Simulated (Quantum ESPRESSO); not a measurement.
# FeO: moments and energy under compression and expansion

FeO (space group Fm3̄m, No. 225), a = 4.334 Å. Three magnetic states were followed over a range of volumes, computed with PBE+U in Quantum ESPRESSO (a plane-wave cutoff of 544 eV and 10 × 10 × 10 k-points), with U = 4 eV on Fe d; the cell was scaled and nothing relaxed.

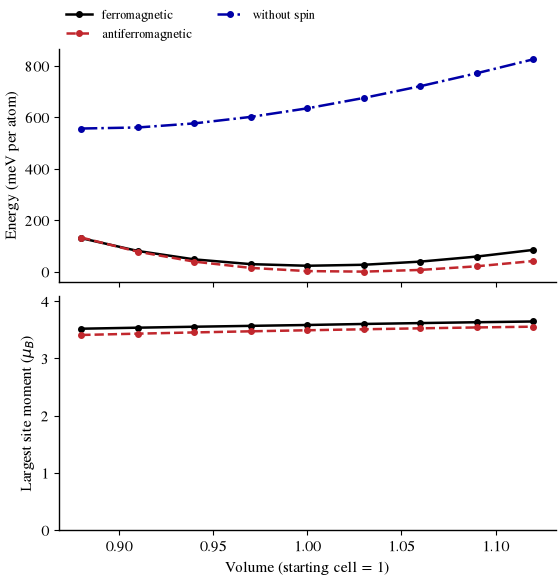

In the antiferromagnetic state all 6 magnetic neighbours at 4.33 Å are antiparallel. The lowest state changes with volume, from ferromagnetic in small cells to antiferromagnetic in large ones; the curves cross between 0.88 and 0.91. In the antiferromagnetic state the largest moment grows from 3.41 to 3.55 μB as the cell expands from 0.88 to 1.12. In experiment too, the crystal is an antiferromagnet.

Measured cost of this study's runs, whether or not they are used above (Quantum ESPRESSO's pw.x, SCF, FeO, cutoff 544.2 eV), all on 4 MPI ranks of Arm Neoverse V1, shared host:

| level | atoms | k-mesh | runs | wall time |
| --- | --- | --- | --- | --- |
| PBE+U, spin-polarised | 2 | 10×10×10 | 9 | 6.9 to 7.3 s each |
| PBE+U, spin-polarised | 4 | 10×10×5 | 9 | 32 to 37 s each |
| PBE+U | 2 | 10×10×10 | 9 | 3.4 to 4.1 s each |

[This study's Quantum ESPRESSO runs used version 7.5.]
